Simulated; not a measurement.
**Lattice dynamics of Rb2HgSO (built on the sites of a database entry of Rb2HgO2)**

Task: relax Rb2HgSO (built on the sites of a database entry of Rb2HgO2), then find its harmonic phonons.

Calculated with an electronic-structure code; DFT PBEsol, scalar-relativistic, plane waves, PAW.

The structure was built from a prototype and need not be the compound's stable phase.

## (1) The structure

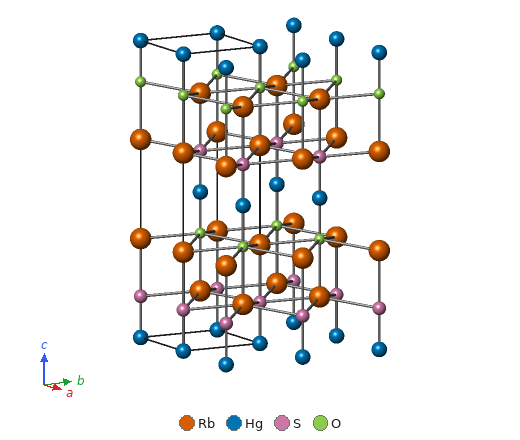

Start, viewed from a free direction; rubidium orange, mercury blue, sulfur pink, oxygen green. 2×2×1 cells are drawn. This picture shows the conventional cell, with its axes. Some periodic images of atoms are drawn too.

## (2) Rough relaxation

The start is far from rest, so a relaxation with loose tolerances brings it close first.

The input, input.yaml:

```yaml
crystal:
  lattice:
    - [-2.08911, 2.08911, 7.18696]
    - [2.08911, -2.08911, 7.18696]
    - [2.08911, 2.08911, -7.18696]
  atoms:
    - { symbol: Rb, position: [0.333, 0.333, 0.0] }
    - { symbol: Rb, position: [0.667, 0.667, 0.0] }
    - { symbol: Hg, position: [0.0, 0.0, 0.0] }
    - { symbol: S, position: [0.1387, 0.1387, 0.0] }
    - { symbol: O, position: [0.8613, 0.8613, 0.0] }
kpoints:
  mp_grid: { grid: [6, 6, 6] }
hamiltonian:
  xc: pbesol
scf:
  occupations: { method: gaussian, width: 0.1 }
output:
  forces: true
  stress: true
  eigenvalues: true
relax:
  adjacent_minimum: "off"
  f_tol: 0.05
  max_steps: 80
  cell: { stress_tol: 0.5 }
```

Started as:

```
> dft run input.yaml --threads 8 --pin off --max-ram 14336MiB --backend cpu --events-out ev --progress --plain --runs-dir out
```

Numbers of over 12 decimals in the logs are rounded to 6 here.

Output:

```text
The last accepted step is kept in <dir> (removed where the run ends without a failure and the disk answers)
[...]
- [-2.227376, 2.227376, 7.604944]
    - [2.227376, -2.227376, 7.604944]
    - [2.227376, 2.227376, -7.604944]
  atoms:
    - { symbol: Rb, position: [0.345872, 0.345872, 2.7363945111334584e-17] }
    - { symbol: Rb, position: [0.678130, 0.678130, 4.4222139829966946e-17] }
    - { symbol: Hg, position: [-0.014777, -0.014777, -1.0678335392375255e-17] }
    - { symbol: S, position: [0.134866, 0.134866, 4.75242886096406e-18] }
    - { symbol: O, position: [0.855910, 0.855910, 4.282316370198434e-17] }
[key lines of the parts left out:]
SCF converged after 7 iterations
Free energy (F): -21549.803240 eV
Fermi energy:    5.615583 eV
P = ⅓ Tr σ = 0.3615 GPa (3.615 kbar)
```

It took 9.8 s on 8 threads of AMD EPYC 7B13 (Zen 3), shared host; peak memory 0.66 GiB; 67 s of CPU time.

Step by step:

```
step  energy less that of the first step (eV)  largest force component (eV/Å)  pressure (GPa)  volume (Å³)
   1                                   0.0000                          8.4990           11.88       125.47
   2                                  -1.2803                          1.1541            2.48       136.76
   3                                  -1.4415                          0.3692            0.12       149.51
   4                                  -1.4513                          0.1016           -0.05       150.77
   5                                  -1.4520                          0.0111           -0.02       150.92
  6*                                  -1.4948                          0.0123            0.36       150.92
```

Relaxation steps marked * repeat the geometry before them on a plane-wave basis chosen anew for their cell, so energy and pressure can jump there.

The run keeps the 8 symmetry operations that it works with, so distortions that break them were not tested.

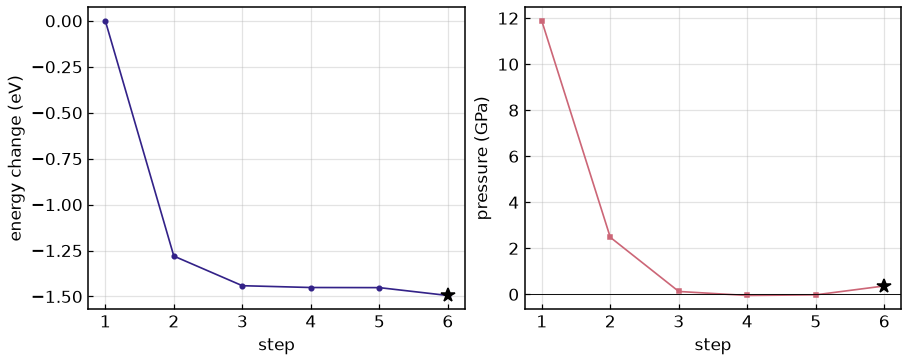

Energy and pressure along the relaxation. Stars mark steps on a basis chosen anew.

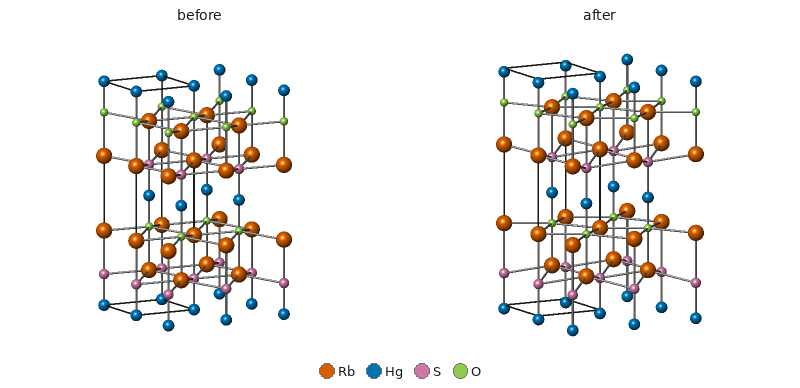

The structure before and after the relaxation, drawn at the same scale.

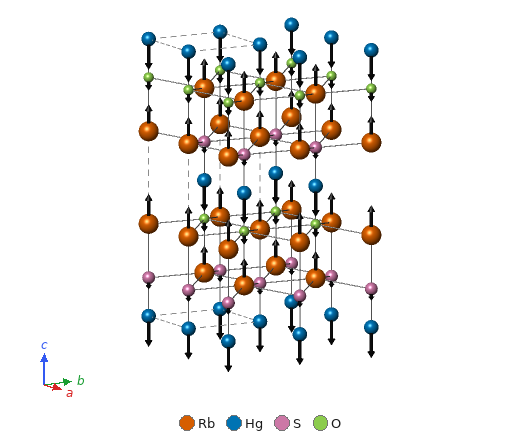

Displacements in the relaxation, exaggerated, measured against the changing cell; the longest in the cell stands for 0.22 Å. 2×2×1 conventional cells are drawn. Some periodic images of atoms are drawn too.

```
conventional cell, symmetrised  before   after   change
                         a (Å)   4.178   4.455   +6.6 %
                         b (Å)   4.178   4.455   +6.6 %
                         c (Å)  14.374  15.210   +5.8 %
              volume (Å³/atom)   25.09   30.18  +20.3 %
```

The atoms that moved most (Å, as changes of fractional coordinates times the final cell):

```
atom     dx     dy      dz  length
 Hg3  0.000  0.000  -0.225   0.225
 Rb1  0.000  0.000   0.196   0.196
 Rb2  0.000  0.000   0.169   0.169
  O5  0.000  0.000  -0.082   0.082
  S4  0.000  0.000  -0.058   0.058
```

The relaxed structure:

```xyz
5
Lattice="-2.2274 2.2274 7.6049 2.2274 -2.2274 7.6049 2.2274 2.2274 -7.6049" Properties=species:S:1:pos:R:3 pbc="T T T"
Rb    0.0000    0.0000    5.2607
Rb    0.0000    0.0000   10.3143
Hg    0.0000    0.0000   -0.2248
S     0.0000    0.0000    2.0513
O     0.0000    0.0000   13.0183
```

Numbers from this step:

| Item | Value |
| --- | --- |
| pressure | 0.3615 GPa |
| gap on the k-mesh | 1.966 eV |
| volume per atom | 30.18 Å³ |
| direct gap on mesh | 1.966 eV |

In this step the volume went from 25.09 to 30.18 Å³/atom.

## (3) Bringing the structure to rest

Harmonic phonons are second derivatives at a point where the forces vanish, and they are wanted at zero stress, so atoms and cell are relaxed first.

The input, input.yaml:

```yaml
crystal:
  lattice:
    - [-2.2273758967, 2.2273758967, 7.6049440943]
    - [2.2273758967, -2.2273758967, 7.6049440943]
    - [2.2273758967, 2.2273758967, -7.6049440943]
  atoms:
    - { symbol: Rb, position: [0.3458715975, 0.3458715975, 0.0] }
    - { symbol: Rb, position: [0.6781300223, 0.6781300223, 0.0] }
    - { symbol: Hg, position: [-0.014776939, -0.014776939, 0.0] }
    - { symbol: S, position: [0.1348655741, 0.1348655741, 0.0] }
    - { symbol: O, position: [0.8559097451, 0.8559097451, 0.0] }
kpoints:
  mp_grid: { grid: [8, 8, 8] }
hamiltonian:
  xc: pbesol
scf:
  occupations: { method: gaussian, width: 0.02 }
output:
  forces: true
  stress: true
  eigenvalues: true
  write_density: true
  write_potential: true
  elf: true
  volumetric_format: npy
relax:
  adjacent_minimum: "off"
  f_tol: 0.005
  max_steps: 80
  cell: { stress_tol: 0.05 }
```

Output:

```text
[...]
Crystal: 5 atoms, lattice volume = 150.919 Å³
Basis set: ecut = 420 eV, 2969 PW (Γ), FFT grids on a1−a2, a2, a1+a3, exchange–correlation on 90×120×60 points (8 copies of the dense FFT grid, shifted against one another)
Bands: 30, of which v1, the nominal top of the filled ones, is band 25 counted from 1 (24 counted from 0)
Symmetry: 8 space group operations
[...]
k-points: 59 of 512 (time reversal used)
[...]
SCF iter   1: F=—  HF=-21549.814228 eV  |F-HF|=—  |Δ(HF+E_count)|=         —  Δρ=6.63e-3  dr2=7.11e-2  ethr=1.77e-3  ⟨swp⟩=8.0  Hψ=8122  notcnv=0
[...]
SCF iter   8: F=-21549.803270 eV  HF=-21549.803270 eV  |F-HF|=1.55e-8  |Δ(HF+E_count)|=   1.08e-7  Δρ=3.31e-6  dr2=1.72e-8  ethr=2.00e-10  ⟨swp⟩=14.5  Hψ=13605  notcnv=0
SCF 1 converged in 8 iterations: F = -21549.803270 eV  dr2 = 1.72e-8
[...]
relax step   1: F+E_penalty+E_count = -21549.80327010 eV  Δ(F+E_penalty+E_count) = +0.000e0 eV  max|allowed force component| = 1.228e-2 eV/Å  Δτ_max = 0.0000 Å  P = +0.361 GPa  Ω = 150.919 Å³  (8 SCF iters, dr2 threshold 1.00e-7 eV, accepted)
Crystal: 5 atoms, lattice volume = 153.137 Å³
Basis set: ecut = 420 eV, 3017 PW (Γ), FFT grids on a1−a2, a2, a1+a3, exchange–correlation on 90×120×60 points (8 copies of the dense FFT grid, shifted against one another)
[...]
SCF iter   6: F=-21549.804812 eV  HF=-21549.804812 eV  |F-HF|=1.71e-7  |Δ(HF+E_count)|=   9.53e-7  Δρ=9.33e-6  dr2=2.10e-7  ethr=6.73e-10  ⟨swp⟩=12.2  Hψ=14728  notcnv=0
SCF 2 converged in 6 iterations: F = -21549.804812 eV  dr2 = 2.10e-7
relax step   2: F+E_penalty+E_count = -21549.80481187 eV  Δ(F+E_penalty+E_count) = -1.542e-3 eV  max|allowed force component| = 1.143e-2 eV/Å  Δτ_max = 0.0067 Å  P = +0.057 GPa  Ω = 153.137 Å³  energy of the carried Pulay correction = -1.319e-3 eV  (6 SCF iters, dr2 threshold 3.37e-7 eV, accepted)
Crystal: 5 atoms, lattice volume = 153.563 Å³
Basis set: ecut = 420 eV, 3033 PW (Γ), FFT grids on a1−a2, a2, a1+a3, exchange–correlation on 90×120×60 points (8 copies of the dense FFT grid, shifted against one another)
[...]
SCF iter   7: F=-21549.804709 eV  HF=-21549.804709 eV  |F-HF|=4.20e-9  |Δ(HF+E_count)|=   3.58e-8  Δρ=8.90e-7  dr2=2.79e-9  ethr=2.18e-11  ⟨swp⟩=8.8  Hψ=11138  notcnv=0
SCF 3 converged in 7 iterations: F = -21549.804709 eV  dr2 = 2.79e-9
relax step   3: F+E_penalty+E_count = -21549.80470908 eV  Δ(F+E_penalty+E_count) = +1.028e-4 eV  max|allowed force component| = 7.646e-3 eV/Å  Δτ_max = 0.0069 Å  P = -0.007 GPa  Ω = 153.563 Å³  energy of the carried Pulay correction = -1.571e-3 eV  (7 SCF iters, dr2 threshold 1.09e-8 eV, accepted)
[...]
relax step   4: F+E_penalty+E_count = -21549.80468494 eV  Δ(F+E_penalty+E_count) = +2.413e-5 eV  max|allowed force component| = 4.022e-3 eV/Å  Δτ_max = 0.0023 Å  P = -0.010 GPa  Ω = 153.644 Å³  energy of the carried Pulay correction = -1.619e-3 eV  (6 SCF iters, dr2 threshold 3.65e-9 eV, accepted)
Basis set: ecut = 420 eV, 3033 PW (Γ), FFT grids on a1−a2, a2, a1+a3, exchange–correlation on 90×120×64 points (8 copies of the dense FFT grid, shifted against one another)
[...]
SCF iter   7: F=-21549.806509 eV  HF=-21549.806509 eV  |F-HF|=5.09e-11  |Δ(HF+E_count)|=   1.19e-9  Δρ=1.09e-7  dr2=4.03e-11  ethr=1.00e-12  ⟨swp⟩=6.4  Hψ=8799  notcnv=0
SCF 5 converged in 7 iterations: F = -21549.806509 eV  dr2 = 4.03e-11
relax step   5: F+E_penalty+E_count = -21549.80650927 eV  Δ(F+E_penalty+E_count) = -1.824e-3 eV  max|allowed force component| = 3.834e-3 eV/Å  Δτ_max = 0.0000 Å  P = +0.008 GPa  Ω = 153.644 Å³  stress off target by 2.30e-2 GPa  SCF on the basis re-selected at this cell (its energy is not comparable with the rows above)  (7 SCF iters)
[...]
SCF converged after 7 iterations
Free energy (F): -21549.806509 eV
[...]
Internal energy: -21549.806509 eV  (E = F + TS)
E sigma→0 (E₀):  -21549.806509 eV
Fermi energy:    5.443172 eV
[...]
--- Forces (eV/Å), atoms counted from 1 ---
  atom   1  Rb    -0.00000000     0.00000000    -0.00051227
  atom   2  Rb     0.00000000    -0.00000000    -0.00068907
  atom   3  Hg     0.00000000    -0.00000000    -0.00286476
  atom   4  S     -0.00000000    -0.00000000     0.00023105
  atom   5  O      0.00000000     0.00000000     0.00383322
  max |Σ_I F_I| component: 1.83e-6 eV/Å
--- Stress (GPa, compression-positive) ---
        0.023026       0.000000      -0.000000
        0.000000       0.023026       0.000000
       -0.000000      -0.000000      -0.020707
  P = ⅓ Tr σ = 0.0084 GPa (0.084 kbar)
--- Band table (eV; the first three rows and the last of 59) ---
  k-point 0: bands = [... 21 lower, 3.4876, 3.4876, 4.4648, 4.4648, 6.4214, 8.9019, 9.6253, 9.8441, ... 1 higher]
  k-point 1: bands = [... 21 lower, 3.2549, 3.4262, 4.1878, 4.3792, 6.6394, 9.2122, 9.3157, 9.4568, ... 1 higher]
  k-point 2: bands = [... 21 lower, 3.0060, 3.2894, 3.8971, 4.2371, 6.9298, 8.5090, 8.7312, 9.9873, ... 1 higher]
  k-point 58: bands = [... 21 lower, 3.5469, 3.5469, 4.4308, 4.4308, 7.5411, 8.2119, 8.8048, 9.5988, ... 1 higher]
--- Relaxed structure (4 steps of the walk, 4 accepted, 1 SCFs on fresh bases) ---
[...]
cell:  # Å, volume = 153.6442 Å³
    - [-2.245076, 2.245076, 7.620684]
    - [2.245076, -2.245076, 7.620684]
    - [2.245076, 2.245076, -7.620684]
  atoms:
    - { symbol: Rb, position: [0.346130, 0.346130, 1.4187281893463215e-18] }
    - { symbol: Rb, position: [0.677930, 0.677930, 2.3100146775307816e-18] }
    - { symbol: Hg, position: [-0.014806, -0.014806, 0] }
    - { symbol: S, position: [0.134694, 0.134694, 3.7139227545791285e-19] }
    - { symbol: O, position: [0.856053, 0.856053, 3.17955790452184e-18] }
```

Elapsed: 17 s, on 8 threads; peak memory 0.8 GiB; 2.1 min of CPU time.

Relaxation path:

```
step  energy less that of the first step (eV)  largest force component (eV/Å)  pressure (GPa)  volume (Å³)
   1                                   0.0000                          0.0123            0.36       150.92
   2                                  -0.0015                          0.0114            0.06       153.14
   3                                  -0.0014                          0.0076           -0.01       153.56
   4                                  -0.0014                          0.0040           -0.01       153.64
  5*                                  -0.0032                          0.0038            0.01       153.64
```

Relaxation steps marked * repeat the geometry before them on a plane-wave basis chosen anew for their cell, so energy and pressure can jump there.

The run keeps the 8 symmetry operations that it works with, so distortions that break them were not tested.

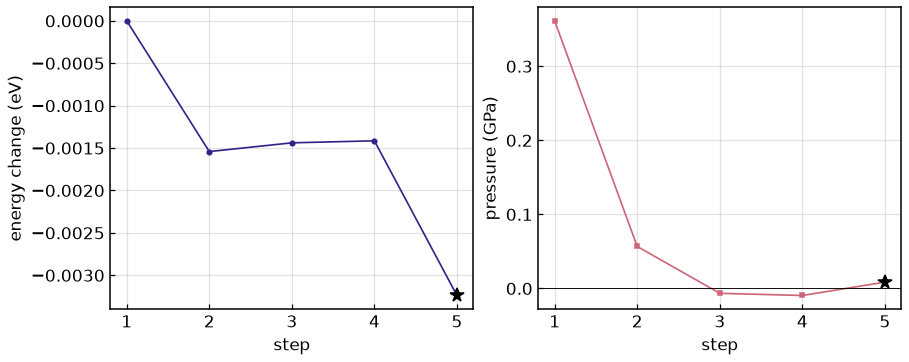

Energy and pressure along the relaxation. Stars mark steps on a basis chosen anew.

```
conventional cell, symmetrised  before   after  change
                         a (Å)   4.455   4.490  +0.8 %
                         b (Å)   4.455   4.490  +0.8 %
                         c (Å)  15.210  15.241  +0.2 %
              volume (Å³/atom)   30.18   30.73  +1.8 %
```

Final coordinates:

```cif
data_structure
_symmetry_space_group_name_H-M 'P 1'
_symmetry_Int_Tables_number 1
_cell_length_a 8.2556
_cell_length_b 8.2556
_cell_length_c 8.2556
_cell_angle_alpha 148.440
_cell_angle_beta 148.440
_cell_angle_gamma 45.236
_cell_volume 153.64
loop_
_atom_site_label
_atom_site_type_symbol
_atom_site_fract_x
_atom_site_fract_y
_atom_site_fract_z
_atom_site_occupancy
Rb1 Rb 0.34613 0.34613 0.00000 1
Rb2 Rb 0.67793 0.67793 0.00000 1
Hg3 Hg 0.98519 0.98519 0.00000 1
S4 S 0.13469 0.13469 0.00000 1
O5 O 0.85605 0.85605 0.00000 1
```

Numbers from this step:

```yaml
pressure: 0.008448 GPa
gap_on_the_k_mesh: 1.957 eV
volume_per_atom: 30.73 Å³
direct_gap_on_mesh: 1.957 eV
```

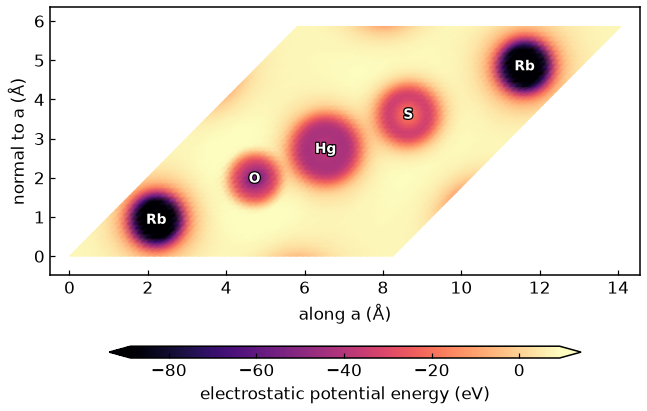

Electrostatic potential energy in the ab plane of the cell as run, not the conventional one, at fractional z = 0.000, with atoms of Rb and Hg and S and O within 0.2 Å of it. With pseudopotentials it is smooth inside the atoms' cores, unlike the true potential. The map starts off the cell's origin, so that atoms lie inside it.

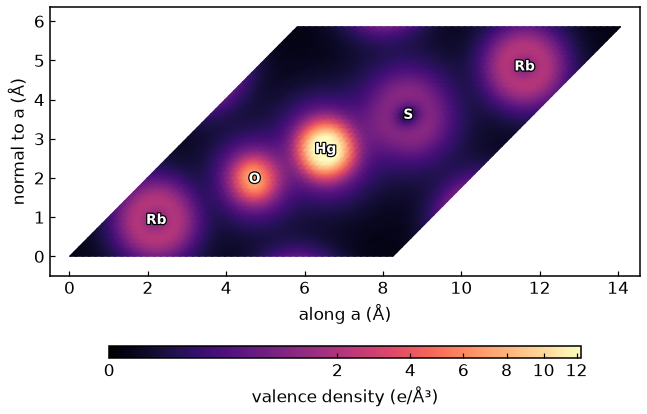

Valence density in the ab plane of the cell as run, not the conventional one, at fractional z = 0.000, with atoms of Rb and Hg and S and O within 0.2 Å of it. It is the smooth field of the valence electrons, not physical close to the nuclei. The map starts off the cell's origin, so that atoms lie inside it. The colour scale is stretched toward low values.

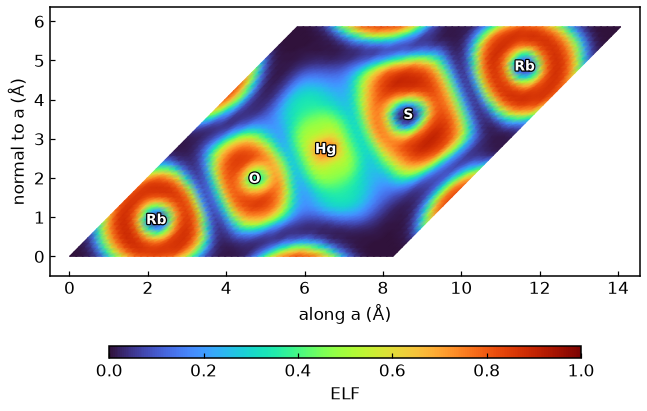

ELF in the ab plane of the cell as run, not the conventional one, at fractional z = 0.000, with atoms of Rb and Hg and S and O within 0.2 Å of it. It is the smooth field of the valence electrons, not physical close to the nuclei. The map starts off the cell's origin, so that atoms lie inside it.

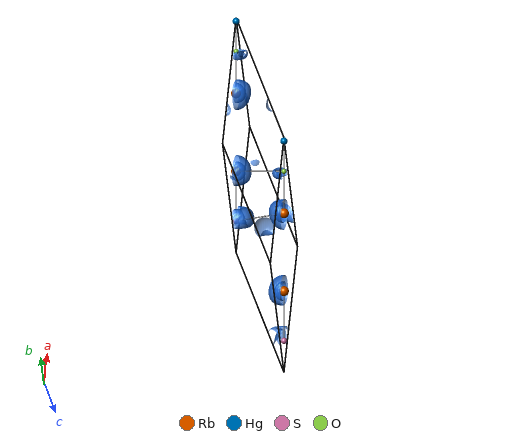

Surface of ELF = 0.83. Drawn on the cell as run, not the conventional one.

In this step the volume went from 30.18 to 30.73 Å³/atom.

## (4) Tight relaxation

Phonons need a cell at rest on their own settings, so the relaxation is repeated with tight tolerances on forces and stress, using the mesh and the filling of the phonon run that follows.

The input, input.yaml:

```yaml
crystal:
  lattice:
    - [-2.245076039, 2.245076039, 7.6206835799]
    - [2.245076039, -2.245076039, 7.6206835799]
    - [2.245076039, 2.245076039, -7.6206835799]
  atoms:
    - { symbol: Rb, position: [0.3461300525, 0.3461300525, 0.0] }
    - { symbol: Rb, position: [0.6779296741, 0.6779296741, 0.0] }
    - { symbol: Hg, position: [-0.0148060988, -0.0148060988, 0.0] }
    - { symbol: S, position: [0.1346937579, 0.1346937579, 0.0] }
    - { symbol: O, position: [0.8560526144, 0.8560526144, 0.0] }
kpoints:
  mp_grid: { grid: [8, 8, 8] }
hamiltonian:
  xc: pbesol
scf:
  occupations: { method: fixed }
output:
  forces: true
  stress: true
  eigenvalues: true
relax:
  adjacent_minimum: "off"
  f_tol: 0.001
  max_steps: 60
  cell: { stress_tol: 0.01 }
```

Output:

```text
[...]
Crystal: 5 atoms, lattice volume = 153.644 Å³
Basis set: ecut = 420 eV, 3033 PW (Γ), FFT grids on a1+a3, a2+a3, a3, exchange–correlation on 64×64×120 points (8 copies of the dense FFT grid, shifted against one another)
Bands: 30, of which v1, the nominal top of the filled ones, is band 25 counted from 1 (24 counted from 0)
Symmetry: 8 space group operations
[...]
cell:  # Å, volume = 153.8017 Å³
    - [-2.246952, 2.246952, 7.615768]
    - [2.246952, -2.246952, 7.615768]
    - [2.246952, 2.246952, -7.615768]
  atoms:
    - { symbol: Rb, position: [0.346162, 0.346162, 0] }
    - { symbol: Rb, position: [0.677808, 0.677808, 0] }
    - { symbol: Hg, position: [-0.014789, -0.014789, 0] }
    - { symbol: S, position: [0.134810, 0.134810, 0] }
    - { symbol: O, position: [0.856009, 0.856009, 0] }
[key lines of the parts left out:]
SCF converged after 7 iterations
Free energy (F): -21549.806554 eV
Fermi energy:    4.454297 eV
P = ⅓ Tr σ = -0.0006 GPa (-0.006 kbar)
```

The job ended after 22 s (8 threads; peak memory 0.79 GiB; 2.7 min of CPU time).

Relaxation path:

```
step  energy less that of the first step (eV)  largest force component (eV/Å)  pressure (GPa)  volume (Å³)
   1                                   0.0000                          0.0039            0.01       153.64
   2                                   0.0000                          0.0018            0.00       153.72
   3                                   0.0001                          0.0011            0.00       153.77
   4                                   0.0001                          0.0002            0.00       153.77
  5*                                   0.0000                          0.0002            0.00       153.77
   6                                   0.0000                          0.0007            0.00       153.80
  7*                                   0.0000                          0.0007            0.00       153.80
```

Relaxation steps marked * repeat the geometry before them on a plane-wave basis chosen anew for their cell, so energy and pressure can jump there.

Forces are held to the 8 operations that the run works with; a distortion that breaks them can't arise in this run.

```
conventional cell, symmetrised  before   after  change
                         a (Å)   4.490   4.494  +0.1 %
                         b (Å)   4.490   4.494  +0.1 %
                         c (Å)  15.241  15.232  -0.1 %
              volume (Å³/atom)   30.73   30.76  +0.1 %
```

Final coordinates:

```xyz
5
Lattice="-2.2470 2.2470 7.6158 2.2470 -2.2470 7.6158 2.2470 2.2470 -7.6158" Properties=species:S:1:pos:R:3 pbc="T T T"
Rb    0.0000    0.0000    5.2726
Rb    0.0000    0.0000   10.3241
Hg    0.0000    0.0000   -0.2253
S     0.0000    0.0000    2.0534
O     0.0000    0.0000   13.0383
```

Numbers from this step:

- pressure: -6.01e-4 GPa
- gap on the k-mesh: 1.959 eV
- volume per atom: 30.76 Å³
- direct gap on mesh: 1.959 eV

The largest force component left is 0.69 meV/Å and the pressure is -0.001 GPa, within the tolerances set. The cell now holds 30.76 Å³/atom.

[end of part 1 of 2]

[Logs are printed without paths, hosts, clocks, repeated set-up lines and the standing remarks that a program may print on its own settings, such as how far it seeks lower states.]

[Hosts, paths, dates, database ids (printed as entryN), source tags and the programs' standing remarks are cut or masked in the printed files.]
